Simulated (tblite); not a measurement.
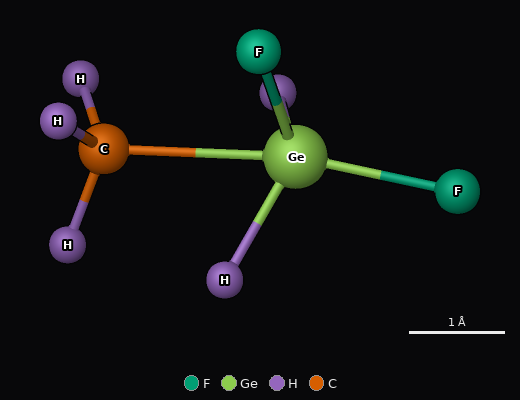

Figure 1. The structure as given in the input (ball-and-stick view, seen at a tilt). Sticks mark near contacts.

## Geometry relaxation, with input and output: CH$_{5}$F$_{2}$Ge (charge −1) (part 1 of 2)

System: CH$_{5}$F$_{2}$Ge, charge −1.
Method: GFN2-xTB geometry optimisation, gas phase (tblite 0.8.0).

The input
```
{"job": {"kind": "relax", "xc": "GFN2-xTB", "basis": "xTB"}, "charge": -1, "multiplicity": 1}
F     -1.245100     1.090700    -0.032100
Ge    -0.021900    -0.107400    -0.022700
F      1.501300     0.763800    -0.104100
H     -0.052200    -0.772500     1.350000
H     -0.149000    -0.951900    -1.261100
C     -1.643600    -1.284300     0.333500
H     -2.000200    -1.716400    -0.622100
H     -1.360800    -2.101800     1.042600
H     -2.442100    -0.687800     0.794200
```

The first line tells a small driver script what to run in tblite; the rest is the geometry in Å.

Launch command:
```bash
OMP_NUM_THREADS=1 python <driver script> task.json out
```

Output
```
step      E/eV     max force
  0    -442.79496    4.190
  1    -443.42495    3.069
  2    -444.59860    1.692
  3    -444.84332    1.860
  4    -445.05710    1.632
  5    -445.20134    0.881
  6    -445.27415    0.574
  7    -445.30828    0.522
  8    -445.33206    0.582
  9    -445.35160    0.504
 10    -445.36243    0.258
 11    -445.36906    0.213
 12    -445.37432    0.195
 13    -445.37789    0.181
 14    -445.37935    0.100
 15    -445.38006    0.082
 16    -445.38082    0.077
 17    -445.38182    0.116
 18    -445.38282    0.118
 19    -445.38352    0.076
 20    -445.38400    0.091
 21    -445.38456    0.096
 22    -445.38555    0.154
 23    -445.38726    0.221
 24    -445.38957    0.219
 25    -445.39150    0.130
 26    -445.39255    0.086
 27    -445.39317    0.079
 28    -445.39373    0.104
 29    -445.39434    0.108
 30    -445.39500    0.088
 31    -445.39571    0.086
 32    -445.39648    0.093
 33    -445.39733    0.116
 34    -445.39820    0.132
 35    -445.39901    0.119
 36    -445.39967    0.085
 37    -445.40014    0.058
 38    -445.40055    0.055
 39    -445.40105    0.081
 40    -445.40167    0.105
 41    -445.40229    0.100
 42    -445.40270    0.061
 43    -445.40293    0.041
 44    -445.40312    0.040
 45    -445.40344    0.075
 46    -445.40397    0.119
 47    -445.40488    0.147
 48    -445.40614    0.128
 49    -445.40752    0.104
 50    -445.40878    0.086
 51    -445.40943    0.133
 52    -445.41062    0.133
 53    -445.41149    0.099
 54    -445.41274    0.064
 55    -445.41320    0.059
 56    -445.41349    0.045
 57    -445.41368    0.025
 58    -445.41378    0.028
 59    -445.41397    0.026
 60    -445.41406    0.021
 61    -445.41413    0.023
 62    -445.41421    0.026
 63    -445.41434    0.038
 64    -445.41458    0.049
 65    -445.41490    0.046
 66    -445.41514    0.035
 67    -445.41525    0.019
 68    -445.41528    0.018
 69    -445.41533    0.019
 70    -445.41539    0.019
 71    -445.41545    0.023
 72    -445.41550    0.021
 73    -445.41553    0.019
 74    -445.41557    0.015
 75    -445.41561    0.012
 76    -445.41563    0.010
```

Trajectory as extended XYZ (Å, eV, eV/Å), 50 of the 77 frames kept, from step=0 to step=76
```
9
Properties=species:S:1:pos:R:3:forces:R:3 step=0 energy=-442.79496
F    -1.2451    1.0907   -0.0321    0.2390   2.3680  -0.4200
Ge   -0.0219   -0.1074   -0.0227   -2.3280  -3.2510   1.2520
F     1.5013    0.7638   -0.1041    1.1210   0.9730  -0.2860
H    -0.0522   -0.7725    1.3500    2.9660   1.5100   1.1700
H    -0.1490   -0.9519   -1.2611    1.6940   0.7680  -1.1070
C    -1.6436   -1.2843    0.3335   -1.7350  -1.2310  -0.7380
H    -2.0002   -1.7164   -0.6221   -0.9180  -0.4420   0.6310
H    -1.3608   -2.1018    1.0426   -0.7300   0.0170  -0.5200
H    -2.4421   -0.6878    0.7942   -0.3100  -0.7120   0.0200
9
Properties=species:S:1:pos:R:3:forces:R:3 step=2 energy=-444.59860
F    -1.2170    1.2389   -0.0592    0.5260   0.1670  -0.0700
Ge   -0.1704   -0.2877    0.0432    0.3090   0.9970  -0.5750
F     1.5540    0.8137   -0.1209   -0.3900  -0.2900  -0.0120
H     0.1527   -0.6752    1.4436    1.3990   0.5430   0.7810
H    -0.0246   -0.9009   -1.3446    1.0460   0.4020  -0.4130
C    -1.7418   -1.3503    0.3159   -0.4380  -0.1720   0.3070
H    -2.0776   -1.7606   -0.6021   -0.9920  -0.6650  -0.4270
H    -1.4162   -2.1081    1.0066   -0.5310  -0.8120   0.1790
H    -2.4728   -0.7375    0.7956   -0.9300  -0.1700   0.2290
9
Properties=species:S:1:pos:R:3:forces:R:3 step=3 energy=-444.84332
F    -1.1997    1.2820   -0.0679    0.4520  -0.2370  -0.0080
Ge   -0.2046   -0.3180    0.0503    1.0090   1.4840  -0.4880
F     1.5611    0.8219   -0.1257   -0.5030  -0.4100   0.0050
H     0.2342   -0.6386    1.4833    0.8170   0.4190   0.1520
H     0.0285   -0.8795   -1.3747    0.7400   0.3440  -0.0680
C    -1.7767   -1.3715    0.3165   -0.2960  -0.1250   0.1850
H    -2.1169   -1.7848   -0.6044   -0.8110  -0.4950  -0.2660
H    -1.4410   -2.1250    1.0004   -0.4900  -0.8560   0.2690
H    -2.4985   -0.7540    0.8003   -0.9170  -0.1240   0.2190
9
Properties=species:S:1:pos:R:3:forces:R:3 step=5 energy=-445.20134
F    -1.1521    1.3312   -0.0810    0.2920  -0.4070   0.0220
Ge   -0.1999   -0.2927    0.0446    0.5790   0.6640  -0.0280
F     1.5480    0.8144   -0.1336   -0.3830  -0.2680  -0.0400
H     0.3894   -0.5615    1.5350   -0.0200   0.1890  -0.5150
H     0.1416   -0.8285   -1.4153    0.2450   0.2530   0.3060
C    -1.8405   -1.4099    0.3206    0.2610   0.1500   0.0680
H    -2.2128   -1.8402   -0.6100   -0.2270   0.0230   0.3580
H    -1.5065   -2.1908    1.0020   -0.4800  -0.2180  -0.0790
H    -2.5808   -0.7896    0.8158   -0.2680  -0.3860  -0.0920
9
Properties=species:S:1:pos:R:3:forces:R:3 step=6 energy=-445.27415
F    -1.1322    1.3292   -0.0831    0.2330  -0.2570   0.0080
Ge   -0.1779   -0.2611    0.0390    0.1820   0.0510   0.1330
F     1.5326    0.8036   -0.1362   -0.2250  -0.0970  -0.0720
H     0.4259   -0.5382    1.5337   -0.1360   0.1520  -0.5370
H     0.1756   -0.8093   -1.4158    0.1450   0.2300   0.3140
C    -1.8488   -1.4148    0.3236    0.2290   0.1330   0.0250
H    -2.2433   -1.8540   -0.6034   -0.0180   0.1650   0.4460
H    -1.5352   -2.2154    1.0022   -0.3890   0.0190  -0.1690
H    -2.6104   -0.8075    0.8181   -0.0210  -0.3950  -0.1480
9
Properties=species:S:1:pos:R:3:forces:R:3 step=8 energy=-445.33206
F    -1.1057    1.3110   -0.0834    0.1440  -0.0170  -0.0020
Ge   -0.1499   -0.2335    0.0392   -0.2320  -0.5090   0.1590
F     1.5091    0.7906   -0.1418    0.0390   0.1410  -0.0920
H     0.4399   -0.5157    1.5023   -0.1150   0.1160  -0.3710
H     0.2050   -0.7843   -1.3971    0.0760   0.1610   0.2490
C    -1.8415   -1.4101    0.3283    0.0700   0.0450   0.0080
H    -2.2640   -1.8544   -0.5789    0.0960   0.1460   0.1180
H    -1.5737   -2.2333    0.9961   -0.1260   0.0390  -0.0490
H    -2.6329   -0.8379    0.8134    0.0480  -0.1230  -0.0200
9
Properties=species:S:1:pos:R:3:forces:R:3 step=9 energy=-445.35160
F    -1.0945    1.3020   -0.0830    0.1100   0.0090   0.0070
Ge   -0.1474   -0.2398    0.0445   -0.2750  -0.4210   0.0300
F     1.5024    0.7903   -0.1460    0.1140   0.1830  -0.0780
H     0.4342   -0.5082    1.4783   -0.0410   0.0770  -0.1990
H     0.2123   -0.7733   -1.3817    0.0580   0.0950   0.1990
C    -1.8335   -1.4050    0.3305   -0.0320  -0.0170   0.0250
H    -2.2640   -1.8478   -0.5663    0.0750   0.0710  -0.1340
H    -1.5880   -2.2348    0.9919    0.0050  -0.0600   0.0650
H    -2.6352   -0.8509    0.8101   -0.0150   0.0620   0.0830
9
Properties=species:S:1:pos:R:3:forces:R:3 step=11 energy=-445.36906
F    -1.0820    1.2978   -0.0826    0.0670  -0.0880   0.0240
Ge   -0.1623   -0.2666    0.0500   -0.0430   0.0570  -0.1020
F     1.5049    0.8002   -0.1528    0.0840   0.1110  -0.0500
H     0.4299   -0.4995    1.4548    0.0180   0.0140  -0.0320
H     0.2200   -0.7622   -1.3630    0.0330  -0.0040   0.1220
C    -1.8315   -1.4039    0.3334   -0.1720  -0.1190   0.0400
H    -2.2598   -1.8397   -0.5647    0.0320   0.0180  -0.2050
H    -1.5969   -2.2373    0.9913    0.0360  -0.1190   0.0950
H    -2.6360   -0.8564    0.8117   -0.0550   0.1300   0.1100
9
Properties=species:S:1:pos:R:3:forces:R:3 step=12 energy=-445.37432
F    -1.0755    1.2961   -0.0822    0.0340  -0.1050   0.0220
Ge   -0.1696   -0.2746    0.0492    0.0560   0.1770  -0.0460
F     1.5083    0.8067   -0.1565    0.0580   0.0760  -0.0450
H     0.4329   -0.4947    1.4486    0.0050  -0.0050  -0.0260
H     0.2258   -0.7579   -1.3553    0.0200  -0.0420   0.0680
C    -1.8373   -1.4078    0.3354   -0.1550  -0.1140   0.0340
H    -2.2596   -1.8380   -0.5703    0.0180   0.0220  -0.1150
H    -1.5996   -2.2424    0.9937   -0.0080  -0.0790   0.0390
H    -2.6391   -0.8550    0.8156   -0.0280   0.0700   0.0670
9
Properties=species:S:1:pos:R:3:forces:R:3 step=14 energy=-445.37935
F    -1.0654    1.2889   -0.0809   -0.0330  -0.0260   0.0100
Ge   -0.1723   -0.2729    0.0472    0.0410   0.0740   0.0540
F     1.5128    0.8161   -0.1630    0.0440   0.0630  -0.0390
H     0.4383   -0.4878    1.4388    0.0030  -0.0140   0.0040
H     0.2359   -0.7536   -1.3436    0.0090  -0.0780  -0.0110
C    -1.8490   -1.4159    0.3393   -0.0060  -0.0050   0.0000
H    -2.2611   -1.8356   -0.5788   -0.0040   0.0270   0.0190
H    -1.6069   -2.2531    0.9970   -0.0660  -0.0130  -0.0400
H    -2.6459   -0.8536    0.8222    0.0120  -0.0280   0.0030
9
Properties=species:S:1:pos:R:3:forces:R:3 step=16 energy=-445.38082
F    -1.0651    1.2852   -0.0798   -0.0480   0.0310   0.0080
Ge   -0.1693   -0.2666    0.0492   -0.0070  -0.0660   0.0060
F     1.5162    0.8222   -0.1672    0.0250   0.0560  -0.0290
H     0.4403   -0.4869    1.4370    0.0220  -0.0010   0.0300
H     0.2392   -0.7576   -1.3411    0.0030  -0.0570   0.0160
C    -1.8517   -1.4178    0.3403    0.0590   0.0490  -0.0110
H    -2.2623   -1.8334   -0.5801   -0.0090   0.0290   0.0150
H    -1.6134   -2.2575    0.9955   -0.0480  -0.0170  -0.0330
H    -2.6477   -0.8551    0.8242    0.0030  -0.0240  -0.0010
9
Properties=species:S:1:pos:R:3:forces:R:3 step=17 energy=-445.38182
F    -1.0665    1.2836   -0.0788   -0.0460   0.0450   0.0080
Ge   -0.1678   -0.2645    0.0513   -0.0160  -0.1090  -0.0370
F     1.5200    0.8289   -0.1712   -0.0050   0.0360  -0.0180
H     0.4424   -0.4864    1.4368    0.0340   0.0090   0.0390
H     0.2416   -0.7627   -1.3389    0.0010  -0.0390   0.0420
C    -1.8523   -1.4179    0.3407    0.0660   0.0550  -0.0110
H    -2.2632   -1.8308   -0.5805   -0.0090   0.0330   0.0000
H    -1.6195   -2.2609    0.9932   -0.0220  -0.0220  -0.0230
H    -2.6484   -0.8569    0.8257   -0.0030  -0.0070   0.0000
9
Properties=species:S:1:pos:R:3:forces:R:3 step=19 energy=-445.38352
F    -1.0712    1.2825   -0.0763   -0.0230   0.0080   0.0070
Ge   -0.1668   -0.2670    0.0539    0.0070  -0.0500  -0.0410
F     1.5272    0.8443   -0.1804   -0.0730  -0.0220  -0.0030
H     0.4483   -0.4846    1.4376    0.0390   0.0190   0.0210
H     0.2466   -0.7745   -1.3318    0.0090  -0.0210   0.0530
C    -1.8516   -1.4167    0.3413    0.0090   0.0080   0.0020
H    -2.2646   -1.8231   -0.5819   -0.0010   0.0450  -0.0230
H    -1.6320   -2.2683    0.9872    0.0280  -0.0140  -0.0140
H    -2.6494   -0.8601    0.8286    0.0030   0.0260  -0.0020
9
Properties=species:S:1:pos:R:3:forces:R:3 step=20 energy=-445.38400
F    -1.0730    1.2826   -0.0755   -0.0110  -0.0170   0.0060
Ge   -0.1668   -0.2697    0.0537    0.0150   0.0040  -0.0020
F     1.5273    0.8478   -0.1828   -0.0840  -0.0350  -0.0020
H     0.4507   -0.4837    1.4382    0.0330   0.0170   0.0040
H     0.2480   -0.7780   -1.3286    0.0170  -0.0260   0.0320
C    -1.8511   -1.4161    0.3414   -0.0180  -0.0120   0.0050
H    -2.2649   -1.8198   -0.5828    0.0020   0.0460  -0.0240
H    -1.6346   -2.2704    0.9853    0.0340  -0.0060  -0.0160
H    -2.6494   -0.8603    0.8293    0.0120   0.0290  -0.0020
9
Properties=species:S:1:pos:R:3:forces:R:3 step=22 energy=-445.38555
F    -1.0795    1.2809   -0.0728    0.0170  -0.0640  -0.0020
Ge   -0.1646   -0.2752    0.0538   -0.0040   0.1040   0.1130
F     1.5200    0.8544   -0.1899   -0.0830  -0.0400  -0.0070
H     0.4597   -0.4800    1.4402    0.0090   0.0040  -0.0330
H     0.2533   -0.7909   -1.3174    0.0410  -0.0460  -0.0370
C    -1.8502   -1.4146    0.3420   -0.0500  -0.0310   0.0010
H    -2.2655   -1.8068   -0.5868    0.0100   0.0340  -0.0190
H    -1.6389   -2.2768    0.9781    0.0270   0.0180  -0.0260
H    -2.6482   -0.8587    0.8309    0.0330   0.0210   0.0110
9
Properties=species:S:1:pos:R:3:forces:R:3 step=23 energy=-445.38726
F    -1.0871    1.2770   -0.0694    0.0390  -0.0820  -0.0090
Ge   -0.1612   -0.2783    0.0563   -0.0370   0.1390   0.1680
F     1.5086    0.8608   -0.1984   -0.0700  -0.0280  -0.0110
H     0.4707   -0.4757    1.4421   -0.0100  -0.0080  -0.0470
H     0.2606   -0.8080   -1.3049    0.0560  -0.0570  -0.0780
C    -1.8498   -1.4131    0.3426   -0.0510  -0.0260  -0.0090
H    -2.2661   -1.7903   -0.5922    0.0160   0.0180  -0.0110
H    -1.6432   -2.2841    0.9689    0.0130   0.0390  -0.0350
H    -2.6461   -0.8561    0.8332    0.0440   0.0060   0.0300
9
Properties=species:S:1:pos:R:3:forces:R:3 step=25 energy=-445.39150
F    -1.1074    1.2610   -0.0600    0.0620  -0.0460  -0.0180
Ge   -0.1533   -0.2804    0.0705   -0.0850   0.0620   0.0770
F     1.4722    0.8792   -0.2238   -0.0330   0.0180  -0.0070
H     0.5005   -0.4646    1.4451   -0.0320  -0.0320  -0.0100
H     0.2838   -0.8610   -1.2714    0.0580  -0.0370  -0.0570
C    -1.8495   -1.4086    0.3434   -0.0100   0.0210  -0.0300
H    -2.2663   -1.7414   -0.6082    0.0220  -0.0220   0.0130
H    -1.6559   -2.3033    0.9402   -0.0180   0.0670  -0.0440
H    -2.6378   -0.8485    0.8424    0.0360  -0.0310   0.0770
9
Properties=species:S:1:pos:R:3:forces:R:3 step=26 energy=-445.39255
F    -1.1106    1.2554   -0.0581    0.0490  -0.0080  -0.0180
Ge   -0.1534   -0.2795    0.0758   -0.0590   0.0010  -0.0170
F     1.4622    0.8840   -0.2303   -0.0240   0.0310  -0.0010
H     0.5064   -0.4626    1.4447   -0.0280  -0.0340   0.0210
H     0.2907   -0.8748   -1.2638    0.0430  -0.0180  -0.0140
C    -1.8497   -1.4070    0.3429    0.0070   0.0440  -0.0190
H    -2.2654   -1.7295   -0.6119    0.0070  -0.0290   0.0030
H    -1.6592   -2.3063    0.9322   -0.0120   0.0460  -0.0330
H    -2.6347   -0.8472    0.8465    0.0170  -0.0320   0.0780
9
Properties=species:S:1:pos:R:3:forces:R:3 step=28 energy=-445.39373
F    -1.1099    1.2505   -0.0578    0.0160   0.0400  -0.0190
Ge   -0.1567   -0.2791    0.0790    0.0350  -0.0450  -0.0870
F     1.4535    0.8897   -0.2351   -0.0220   0.0300   0.0070
H     0.5079   -0.4636    1.4448   -0.0290  -0.0290   0.0290
H     0.2980   -0.8859   -1.2586    0.0190   0.0010   0.0330
C    -1.8498   -1.4035    0.3415    0.0040   0.0280   0.0010
H    -2.2639   -1.7221   -0.6145   -0.0270  -0.0100  -0.0040
H    -1.6617   -2.3056    0.9246    0.0180  -0.0010  -0.0080
H    -2.6310   -0.8479    0.8544   -0.0150  -0.0130   0.0480
9
Properties=species:S:1:pos:R:3:forces:R:3 step=29 energy=-445.39434
F    -1.1091    1.2491   -0.0582    0.0040   0.0520  -0.0220
Ge   -0.1578   -0.2801    0.0785    0.0740  -0.0370  -0.0690
F     1.4482    0.8935   -0.2373   -0.0190   0.0250   0.0090
H     0.5077   -0.4653    1.4458   -0.0330  -0.0260   0.0110
H     0.3023   -0.8921   -1.2554    0.0160   0.0010   0.0350
C    -1.8497   -1.4007    0.3406   -0.0130  -0.0040   0.0090
H    -2.2638   -1.7186   -0.6159   -0.0430   0.0090   0.0060
H    -1.6623   -2.3048    0.9201    0.0360  -0.0160   0.0000
H    -2.6292   -0.8487    0.8600   -0.0210  -0.0040   0.0210
9
Properties=species:S:1:pos:R:3:forces:R:3 step=31 energy=-445.39571
F    -1.1092    1.2474   -0.0599   -0.0030   0.0430  -0.0300
Ge   -0.1544   -0.2836    0.0758    0.0560   0.0180   0.0340
F     1.4301    0.9051   -0.2445    0.0000   0.0130   0.0080
H     0.5089   -0.4693    1.4492   -0.0360  -0.0230  -0.0340
H     0.3166   -0.9120   -1.2429    0.0270  -0.0140   0.0020
C    -1.8501   -1.3942    0.3391   -0.0320  -0.0570   0.0160
H    -2.2670   -1.7045   -0.6197   -0.0660   0.0430   0.0350
H    -1.6629   -2.3062    0.9064    0.0590  -0.0260   0.0030
H    -2.6255   -0.8503    0.8747   -0.0060   0.0030  -0.0340
9
Properties=species:S:1:pos:R:3:forces:R:3 step=33 energy=-445.39733
F    -1.1102    1.2487   -0.0640    0.0000   0.0050  -0.0310
Ge   -0.1461   -0.2864    0.0750   -0.0690   0.0520   0.0780
F     1.4065    0.9206   -0.2539    0.0330   0.0020   0.0110
H     0.5115   -0.4740    1.4517   -0.0150  -0.0190  -0.0420
H     0.3385   -0.9388   -1.2261    0.0350  -0.0240  -0.0150
C    -1.8525   -1.3902    0.3388    0.0090  -0.0320   0.0050
H    -2.2778   -1.6825   -0.6220   -0.0650   0.0380   0.0400
H    -1.6610   -2.3121    0.8887    0.0500  -0.0190  -0.0010
H    -2.6225   -0.8527    0.8899    0.0220  -0.0030  -0.0440
9
Properties=species:S:1:pos:R:3:forces:R:3 step=34 energy=-445.39820
F    -1.1094    1.2509   -0.0676   -0.0050  -0.0140  -0.0260
Ge   -0.1434   -0.2865    0.0755   -0.1150   0.0480   0.0430
F     1.3975    0.9274   -0.2567    0.0440  -0.0060   0.0160
H     0.5106   -0.4776    1.4515    0.0030  -0.0130  -0.0250
H     0.3494   -0.9497   -1.2197    0.0270  -0.0180   0.0010
C    -1.8539   -1.3898    0.3390    0.0350   0.0030  -0.0050
H    -2.2857   -1.6731   -0.6210   -0.0540   0.0200   0.0240
H    -1.6575   -2.3149    0.8816    0.0350  -0.0160  -0.0050
H    -2.6212   -0.8543    0.8956    0.0300  -0.0050  -0.0230
9
Properties=species:S:1:pos:R:3:forces:R:3 step=36 energy=-445.39967
F    -1.1059    1.2564   -0.0764   -0.0290  -0.0240  -0.0180
Ge   -0.1470   -0.2837    0.0754   -0.0670   0.0130  -0.0510
F     1.3937    0.9336   -0.2546    0.0380  -0.0210   0.0300
H     0.5023   -0.4867    1.4492    0.0280   0.0070   0.0030
H     0.3613   -0.9574   -1.2158   -0.0050   0.0080   0.0480
C    -1.8542   -1.3900    0.3388    0.0330   0.0380  -0.0160
H    -2.2998   -1.6665   -0.6159   -0.0270  -0.0160  -0.0090
H    -1.6460   -2.3159    0.8763    0.0040  -0.0030  -0.0200
H    -2.6181   -0.8573    0.9013    0.0250  -0.0020   0.0310
9
Properties=species:S:1:pos:R:3:forces:R:3 step=37 energy=-445.40014
F    -1.1051    1.2578   -0.0800   -0.0400  -0.0150  -0.0190
Ge   -0.1507   -0.2822    0.0741   -0.0060  -0.0010  -0.0550
F     1.3950    0.9342   -0.2520    0.0290  -0.0250   0.0310
H     0.4983   -0.4905    1.4481    0.0260   0.0170  -0.0010
H     0.3633   -0.9582   -1.2149   -0.0140   0.0160   0.0540
C    -1.8534   -1.3893    0.3382    0.0040   0.0220  -0.0160
H    -2.3043   -1.6664   -0.6140   -0.0160  -0.0190  -0.0090
H    -1.6408   -2.3149    0.8752   -0.0030   0.0070  -0.0290
H    -2.6160   -0.8580    0.9034    0.0200  -0.0010   0.0420
9
Properties=species:S:1:pos:R:3:forces:R:3 step=39 energy=-445.40105
F    -1.1083    1.2575   -0.0869   -0.0450   0.0040  -0.0260
Ge   -0.1557   -0.2801    0.0706    0.0790  -0.0130   0.0100
F     1.3940    0.9362   -0.2486    0.0140  -0.0240   0.0240
H     0.4956   -0.4950    1.4462    0.0060   0.0290  -0.0240
H     0.3694   -0.9651   -1.2058   -0.0100   0.0170   0.0190
C    -1.8520   -1.3862    0.3361   -0.0510  -0.0260  -0.0110
H    -2.3134   -1.6613   -0.6125   -0.0020  -0.0060   0.0070
H    -1.6335   -2.3144    0.8674   -0.0070   0.0210  -0.0370
H    -2.6098   -0.8591    0.9117    0.0160  -0.0020   0.0390
```

Cost: the GFN2-xTB geometry optimisation behind this (9 atoms in its input) needed 0.46 s of wall time on one thread of Arm Neoverse V1. The host was shared with other jobs, which can slow a run.
